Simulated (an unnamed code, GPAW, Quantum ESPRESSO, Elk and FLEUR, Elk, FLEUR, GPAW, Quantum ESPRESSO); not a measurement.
**Do the unnamed code, GPAW, Quantum ESPRESSO, Elk and FLEUR agree on the magnetism of Cr (Chromium)?**

Wanted: the spread between the unnamed code, GPAW, Quantum ESPRESSO, Elk and FLEUR for the moments and order energies of Cr (Chromium).

Program: unnamed code, GPAW, Quantum ESPRESSO, Elk and FLEUR. Level of theory: PBE, collinear spins, no spin–orbit coupling, Fermi–Dirac smearing of 0.05 eV. Results are calculated unless marked as measured.

**1. Set-up**

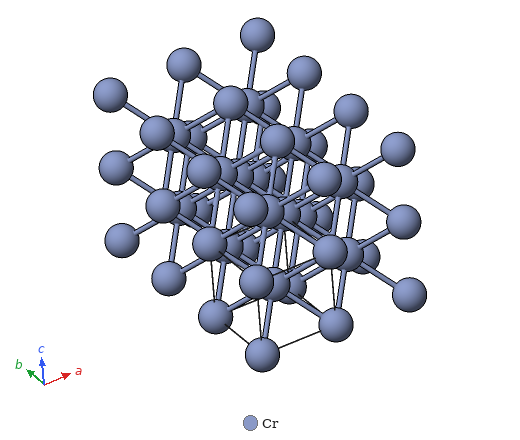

The cell as given, from a free direction (chromium light blue). 2×3×2 cells are drawn. This picture shows the conventional cell, with its axes. Some periodic images of atoms are drawn too.

Coordinates:

```cif
data_structure
_symmetry_space_group_name_H-M 'Im-3m'
_symmetry_Int_Tables_number 229
_cell_length_a 2.8839
_cell_length_b 2.8839
_cell_length_c 2.8839
_cell_angle_alpha 90.000
_cell_angle_beta 90.000
_cell_angle_gamma 90.000
_cell_volume 23.99
loop_
_atom_site_label
_atom_site_type_symbol
_atom_site_symmetry_multiplicity
_atom_site_Wyckoff_symbol
_atom_site_fract_x
_atom_site_fract_y
_atom_site_fract_z
_atom_site_occupancy
Cr1 Cr 2 a 0.00000 0.00000 0.00000 1
```

**2. The unnamed code: the parallel start**

Plane waves with its own PAW files (the default set), which freeze the core. By default it also searches for a lower state at the end.

input.yaml reads:

```yaml
crystal:
  lattice:
    - [-1.44195, 1.44195, 1.44195]
    - [1.44195, -1.44195, 1.44195]
    - [1.44195, 1.44195, -1.44195]
  atoms:
    - { symbol: Cr, position: [0.0, 0.0, 0.0], spin: 2.5 }
magnetization:
  spin_polarized: true
kpoints:
  mp_grid: { grid: [16, 16, 16] }
hamiltonian:
  xc: pbe
scf:
  occupations: { method: fermi_dirac, width: 0.05 }
checkpoint:
  write: ground.run
  compress: false
  write_wavefunctions: false
  write_every: 100000
```

The run is started by

```sh
dft run input.yaml --threads 2 --pin off --max-ram 5120MiB --backend cpu --events-out ev --progress --plain --runs-dir out
```

Numbers of over 12 decimals in the logs are rounded to 6 here.

Output:

```text
Engine: dft, aarch64-unknown-linux-gnu
Pseudopotentials: kind: paw
Pseudopotential: Cr, paw, valence charge 14, recommended cutoff 420 eV (normal), Cr.paw
Functional definition: PBE
  parameter kappa = 0.804
  parameter beta = 0.066725
  exchange = pbe_x(kappa = kappa, mu = beta*pi^2/3)
  correlation = pbe_c(beta = beta)
Crystal: 1 atoms, lattice volume = 11.993 Å³
Basis set: ecut = 420 eV, 225 PW (Γ)
Bands: 13, of which v1, the nominal top of the filled ones, is band 7 counted from 1 (6 counted from 0)
Symmetry: 48 space group operations
Space group: Im-3m (ITA 229), of the structure as read, at distance tolerance 2.3e-5 Å
Magnetic group: BNS 229.140 (UNI 1642), of the structure as read, at distance tolerance 2.3e-5 Å
k-points: 145 of 4096
Non-local potential: Cr, projectors of the file, l = 0: 3, l = 1: 2, l = 2: 3, l = 3: 1
PAW form: soft (Blöchl's): semilocal exchange-correlation on the pseudo side does not see the compensation charge
PAW one-centre angular grid: Cr, 590 points (default); XC on 64 Gauss nodes
Initial density: superposition of atomic densities (chi_scale 0.1, normalization cell)
Starting moments: Σ|m| = 2.5 μB on 1 of 1 site
Initial wavefunctions: pseudopotential atomic-orbital guess
Functional: x = pbe(κ = 0.804, μ = 0.219515), c = pbe(β = 0.066725)
SCF iter   1: F=—  HF=-3380.750301 eV  |F-HF|=—  |Δ(HF+E_count)|=         —  Δρ=3.07e-1 (↑3.07e-1 ↓1.16e-1)  dr2=5.79e0  dr2_m=4.30e0  M=0.095 μB ∫|m|=0.100 μB  β_m=0.30  ethr=3.10e-3  ⟨swp⟩=3.9  Hψ=17317  notcnv=0
Mixer restart at iter 1: flushing history
[...]
SCF iter  10: F=-3377.728202 eV  HF=-3377.728202 eV  |F-HF|=9.09e-13  |Δ(HF+E_count)|=  5.46e-12  Δρ=6.24e-8 (↑3.18e-8 ↓6.24e-8)  dr2=7.99e-13  dr2_m=5.17e-14  M=0.000 μB ∫|m|=0.000 μB  ethr=1.00e-12  ⟨swp⟩=1.0  Hψ=8701  notcnv=0
SCF 1 converged in 10 iterations: F = -3377.728202 eV  dr2 = 7.99e-13
[...]
WARN: the starting moments were not kept: the SCF closed with an absolute magnetisation of 2.1e-7 μB, where they sum to 2.5 μB in size (1 site). That is at most 0.1 of that sum. Measured as dr2_m measures the in/out step, that magnetisation stands 3.1e-14 eV from none, at or under the dr2_threshold of 1.0e-7 eV: it is no larger than a step whose dr2_m would equal this threshold. The system may hold no moment; this SC [...]
SCF converged after 10 iterations
Magnetization: 0.0000 μB (7.0000 up, 7.0000 down)
Absolute magnetization: 0.0000 μB (∫|ρ↑−ρ↓|, with the PAW one-centre terms)
Spin contamination: 0.0000 ħ² per cell (⟨S²⟩ above its minimum at these occupations)
Per-site moments (μB) at R_I (Å): [(1.2763915829143988e-7, 1.030231)]
Free energy (F): -3377.728202 eV
Harris-Foulkes:  -3377.728202 eV  (|F-HF|=9.09e-13)
Internal energy: -3377.722743 eV  (E = F + TS)
E sigma→0 (E₀):  -3377.725472 eV
Entropy (-TS):   -0.005459 eV (-5.459 meV/atom)
Fermi energy:    18.579919 eV
--- Per-component energies (eV) ---
  E_band       = -155.691307
  E_kinetic    = 342.321305
  E_local      = -1207.003246  (includes V_loc(G=0)·N_el)
  E_nonlocal   = 78.057293
  E_hartree    = 523.973563
  E_xc         = -139.897088
  E_vxc        = -178.473755  (∫ρ·V_xc dr)
  E_paw        = -1194.405931  (= ΣΔE_a)
  E_vpaw       = -238.540380  (= ΣTr[D̂ρ^β])
  E_aug_tail   = 0.000391  (compensation charges beyond the density's cutoff)
  E_ewald      = -1780.769030
  E_smearing   = -0.005459  (= −TS)
  E_closure    = 0.000000  (closes the sum)
  Σ components = -3377.728202   (vs F -3377.728202, Δ=0.00e0)
```

Elapsed: 1.7 s, on 2 threads of Arm Neoverse V2, shared host; peak memory 0.28 GiB; 3.1 s of CPU time.

Reading the cycles: dr2 is the Hartree energy of the density residual (eV), the measure of convergence; HF is the Harris–Foulkes estimate of the energy, which meets the free energy F at convergence.

The site moment vanishes on all atoms.

The run ends non-magnetic, with a net moment of 0 μB a cell.

**3. Parallel start in GPAW**

Plane waves with the program's own PAW setups, which fix its choice of frozen core and projectors.

order1.py reads:

```python
import json
import numpy as np
from ase import Atoms
from ase.parallel import paropen, parprint
from gpaw import GPAW

atoms = Atoms(['Cr'],
    cell=[[-1.44195, 1.44195, 1.44195],
         [1.44195, -1.44195, 1.44195],
         [1.44195, 1.44195, -1.44195]],
    scaled_positions=[[0.0, 0.0, 0.0]],
    pbc=True,
    magmoms=[2.5])
atoms.calc = GPAW(mode={'name': 'pw', 'ecut': 550},
    xc='PBE',
    kpts={'size': (16, 16, 16), 'gamma': True},
    occupations={'name': 'fermi-dirac', 'width': 0.05},
    convergence={'density': 1e-05, 'energy': 1e-05},
    maxiter=200,
    txt='order1.txt')
e = atoms.get_potential_energy(force_consistent=True)
res = {'free_energy': e, 'energy_sigma0': atoms.get_potential_energy(), 'fermi_energy': atoms.calc.get_fermi_level()}
res['moments'] = atoms.get_magnetic_moments().tolist()
res['total'] = atoms.get_magnetic_moment()
parprint('site moments (muB):', np.round(res['moments'], 3))
parprint(f"total moment: {res['total']:.3f} muB")
parprint(f'free energy: {e:.6f} eV')
atoms.calc.write('order1.gpw')
with paropen('results.json', 'w') as f:
    json.dump(res, f)
```

The run is started by

```sh
OMP_NUM_THREADS=1 mpirun -n 2 gpaw python order1.py > order1.log
```

Output:

```text
site moments (muB): [0.]
total moment: -0.000 muB
free energy: -9.371862 eV

--- order1.txt ---
Input parameters:
  mode=PW(ecut=550),
  convergence={'density': 1e-05, 'energy': 1e-05},
  kpts=MonkhorstPack(size=(16, 16, 16), gamma=True),
  maxiter=200,
  occupations=Occupations(name='fermi-dirac', width=0.05),
  xc=XC(name='PBE')

Diagonalizing LCAO Hamiltonian
Converting LCAO to pw mode

       Cr

Atoms  # Å, Bohr magnetons
|   | symbol |        x |        y |        z |    initial magnetic moments |
|---|--------|----------|----------|----------|-----------------------------|
| 0 |     Cr | 0.000000 | 0.000000 | 0.000000 | ( 0.0000,  0.0000,  2.5000) |

Number of symmetries: 48

BZ-sampling:
  Number of BZ points: 4096
  Number of IBZ points: 145

  Monkhorst-Pack size: [16, 16, 16]
  Monkhorst-Pack shift: [0.03125, 0.03125, 0.03125]

Plane wave coefficients: 370
Cutoff: 550.0 eV

Spin-components: 2 (collinear spins)
Bands:           9
Projectors:      6
Spin-degeneracy: 1
Datatype:        complex128

Parallelization:
  kpt:    2
  domain: 1
  band:   1

Density:
  Valence electrons: 6.0
  Components: 2
  Grid points: [14 14 14]
  Charge: 0.0  # |e|

Potential:
  Grid points: [14 14 14]

[... setups left out ...]
Reference energy: -28582.377450  # eV

convergence criteria:
- Maximum integral of absolute [dens]ity change: 1e-05 electrons / valence electron
- Maximum [total energy] change in last 3 cyles: 1e-05 eV / valence electron
- Maximum integral of absolute [eigenst]ate change: 4e-08 eV^2 / valence electron
maximum number of iterations: 200

SCF iterations
|iter     |      energy | eigst |  dens |  magmom |
|---------|-------------|-------|-------|---------|
|iter:   1|   -8.712676 | -0.01 |       |  +2.4961|
|iter:   2|   -8.734821 | -1.99 | -0.42 |  +2.4097|
|iter:   3|   -9.269397 | -1.42 | -0.44 |  +0.9110|
|iter:   4|   -9.364173 | -1.80 | -0.86 |  -0.0963|
|iter:   5|   -9.368620 | -2.97 | -1.66 |  +0.0126|
|iter:   6|   -9.368767 | -3.57 | -2.16 |  -0.0163|
|iter:   7|   -9.368901 | -4.26 | -2.41 |  -0.0031|
|iter:   8|   -9.368916 | -5.01 | -3.07 |  -0.0007|
|iter:   9|   -9.368916c| -6.19 | -3.75 |  +0.0000|
|iter:  10|   -9.368916c| -6.89 | -4.54 |  +0.0000|
|iter:  11|   -9.368916c| -7.40c| -4.95 |  -0.0000|
|iter:  12|   -9.368916c| -7.84c| -5.92c|  -0.0000|

Converged in 12 steps
Energy contributions relative to reference atoms: (reference = -28582.377450)

Energy contributions:
  Kinetic:         -19.124641
  Coulomb:          12.467053
  Zero:              0.202260
  External:          0.000000
  Xc:               -2.910643
  Entropy:          -0.005892
  Spinorbit:         0.000000
  ----------------------------
  Free energy:      -9.371862
  Extrapolated:     -9.368916

dipole moment: (-3.568252, -3.568252, -3.568252)  # |e|*Ang

Total magnetic moment: (0.000000, 0.000000, -0.000000)

Local magnetic moments
|        x |        y |        z |
|----------|----------|----------|
| 0.000000 | 0.000000 | 0.000004 |  # Cr   0

Fermi level: 10.691
Eigenvalues  # (at kpt = [0.000, 0.000, 0.000])
| band index |      eig [eV] | occ [0-1] |      eig [eV] | occ [0-1] |
|------------|---------------|-----------|---------------|-----------|
|          0 |         3.085 |     1.000 |         3.085 |     1.000 |
|          1 |         9.862 |     1.000 |         9.862 |     1.000 |
|          2 |         9.862 |     1.000 |         9.862 |     1.000 |
|          3 |         9.862 |     1.000 |         9.862 |     1.000 |
|          4 |        11.772 |     0.000 |        11.772 |     0.000 |
|          5 |        11.772 |     0.000 |        11.772 |     0.000 |
|          6 |        20.737 |     0.000 |        20.737 |     0.000 |
|          7 |        20.737 |     0.000 |        20.737 |     0.000 |
|          8 |        20.737 |     0.000 |        20.737 |     0.000 |

No gap
No difference between direct/indirect transitions
```

The run ends non-magnetic, with a net moment of 0 μB a cell, as in the unnamed code.

**4. Parallel start in Quantum ESPRESSO**

Plane waves with published pseudopotentials, named in the input.

pw.in reads:

```
&CONTROL
  calculation = 'scf'
  prefix = 'pwscf'
  outdir = './tmp'
  pseudo_dir = './pseudo'
  disk_io = 'nowf'
/
&SYSTEM
  ibrav = 0
  celldm(1) = 8
  nat = 1
  ntyp = 1
  ecutwfc = 40
  ecutrho = 280
  nbnd = 14
  occupations = 'smearing'
  smearing = 'fd'
  degauss = 0.00367493
  nspin = 2
  starting_magnetization(1) = 0.1786
/
&ELECTRONS
  conv_thr = 2d-09
  electron_maxstep = 150
  mixing_beta = 0.3
/
ATOMIC_SPECIES
Cr     51.9961 cr_pbe_v1.5.uspp.F.UPF
CELL_PARAMETERS alat
  -0.3406113231755    0.3406113231755    0.3406113231755
   0.3406113231755   -0.3406113231755    0.3406113231755
   0.3406113231755    0.3406113231755   -0.3406113231755
ATOMIC_POSITIONS crystal
Cr      0.0000000000    0.0000000000    0.0000000000
K_POINTS automatic
16 16 16 0 0 0
```

The run is started by

```sh
OMP_NUM_THREADS=1 mpirun -n 2 pw.x -nk 2 -in pw.in > pw.out
```

Output:

```text
Program PWSCF v.7.5 starts
     [... lines left out ...]
     number of atoms/cell      =            1
     [... lines left out ...]
     number of electrons       =        14.00
     number of Kohn-Sham states=           14
     kinetic-energy cutoff     =      40.0000  Ry
     charge density cutoff     =     280.0000  Ry
     scf convergence threshold =      2.0E-09
     [... lines left out ...]
     48 Sym. Ops., with inversion, found
     [... lines left out ...]
     number of k points=   145  Fermi-Dirac smearing, width (Ry)=  0.0037
     [... lines left out ...]
     iteration # 15     ecut=    40.00 Ry     beta= 0.30
     [... lines left out ...]
     Magnetic moment per site  (integrated on atomic sphere of radius R)
     atom   1 (R=0.243)  charge= 12.2443  magn= -0.0000
     [... lines left out ...]
     the Fermi energy is    18.6280 ev
!    total energy              =    -175.49273417 Ry
     estimated scf accuracy    <          2.0E-12 Ry
     smearing contrib. (-TS)   =      -0.00040240 Ry
     [... lines left out ...]
     total magnetization       =     0.00 Bohr mag/cell
     absolute magnetization    =     0.00 Bohr mag/cell
     convergence has been achieved in  15 iterations
   JOB DONE.
```

The run ends non-magnetic, with a net moment of 0 μB a cell, as in the unnamed code.

**5. Elk (all-electron APW+lo)**

An all-electron run has no pseudopotential and relaxes the core; its errors come from the basis and the angular cutoffs instead.

elk.in reads:

```
tasks
  0

xctype
  20

rgkmax
  7.0

nempty
  12

swidth
  0.001837

reducebf
  0.5

epsengy
  1e-05

maxscl
  100

lmaxi
  3

spinpol
  .true.

sppath
  './'

avec
  -2.72489058540 2.72489058540 2.72489058540
  2.72489058540 -2.72489058540 2.72489058540
  2.72489058540 2.72489058540 -2.72489058540

atoms
  1
  'Cr.in'
  1
  0.0000000000 0.0000000000 0.0000000000   0.000000 0.000000 -0.125000

ngridk
  16 16 16
```

The run is started by

```sh
OMP_NUM_THREADS=4 elk
```

Output:

```text
Info(gndstate): no moment of its own; a second start begins; STATE.OUT holds the state before
Info(gndstate): the second start gave no lower state; one of another order, or behind a
 stronger field, isn't excluded

--- INFO.OUT ---
┌─────────────────────────┐
│ Elk code version 11.2.3 │
└─────────────────────────┘

All units are atomic (Hartree, Bohr, etc.)

┌─────────────────────────────────────────────────┐
│ Ground-state run starting from atomic densities │
└─────────────────────────────────────────────────┘

Lattice vectors :
  -2.724890585       2.724890585       2.724890585
   2.724890585      -2.724890585       2.724890585
   2.724890585       2.724890585      -2.724890585

Species : 1 (Cr)
 muffin-tin radius :    2.334824469
 atomic positions (lattice), magnetic fields (Cartesian) :
  1 :   0.00000000  0.00000000  0.00000000    0.00000000  0.00000000 -0.12500000

Total number of atoms per unit cell :    1
Total muffin-tin volume :    53.31523377
 ratio of muffin-tin to unit cell volume :   0.6587856359

Spin treatment :
 spin-polarised
 global magnetic field (Cartesian) :    0.000000000       0.000000000       0.000000000
 collinear magnetisation in z-direction

Number of Bravais lattice symmetries :   48
Number of crystal symmetries         :   48
Crystal has inversion symmetry
Real symmetric eigensolver will be used

k-point grid :     16    16    16
k-point offset :    0.000000000       0.000000000       0.000000000
k-point set is reduced with full crystal symmetry group
Total number of k-points :      145

Muffin-tin radius times maximum |G+k| :    7.000000000
 using average radius
Maximum |G+k| for APW functions       :    2.998084049
Maximum (1/2)|G+k|²                   :    4.494253983
[...]
│ Self-consistent loop started │
└──────────────────────────────┘

[... earlier loops left out ...]

┌──────────────────┐
│ Loop number : 36 │
└──────────────────┘

Energies :
 Fermi                       :     0.373004
 sum of occupied eigenvalues :     -610.55041589404
 electron kinetic            :      1062.8947429959
 core electron kinetic       :      962.74518718377
 Coulomb                     :     -2065.0002610798
 Coulomb potential           :     -1610.1809371846
 nuclear-nuclear             :     -192.31950798766
 electron-nuclear            :     -2143.0856488098
 Hartree                     :      270.40489571763
 Madelung                    :     -1259.9097924875
 xc potential                :     -63.264221705328
 xc effective B-field        :    -0.35615175067689E-12
 external B-field            :      0.000000
 exchange                    :     -47.686366228655
 correlation                 :     -1.094686
 electron entropic           :    -0.19703107262030E-03
 total energy                :     -1050.8867672231
 (external B-field energy excluded from total)

Density of states at Fermi energy :    18.28625978
 (states/Hartree/unit cell)

Estimated indirect band gap :   0.6465416707E-03
 from k-point 83 to k-point 89
Estimated direct band gap   :   0.9838222250E-03
 at k-point 83

Charges :
 core                        :    10.00000000
 valence                     :    14.00000000
 interstitial                :    1.186763803
 muffin-tins (core leakage)
  species : 1 (Cr)
   atom 1                    :    22.81323620     ( -0.2218885147E-06)
 total in muffin-tins        :    22.81323620
 total calculated charge     :    24.00011022
 total charge                :    24.00000000
 error                       :   0.1102226672E-03

Moments :
 interstitial                :   0.1418510077E-05
 muffin-tins
  species : 1 (Cr)
   atom 1                    :   0.1074927286E-05
 total in muffin-tins        :   0.1074927286E-05
 total moment                :   0.2493437364E-05

┌──────────────────────────────┐
│ Self-consistent loop stopped │
└──────────────────────────────┘

Wrote STATE.OUT
```

The run ends non-magnetic, with a net moment of 0 μB a cell, as in the unnamed code.

(Part 1 of 2 ends here.)

[Logs and program files are shortened in this print: banners, set-up blocks, solver, clock and traceback lines can be left out without a mark of their own.]

[Logs are printed without paths, hosts, clocks, repeated set-up lines and the standing remarks that a program may print on its own settings, such as how far it seeks lower states.]

[Hosts, paths, dates, database ids (printed as entryN), source tags and the programs' standing remarks are cut or masked in the printed files.]

[Where a cell is said to come from a database of computed structures, the database is the Materials Project.]
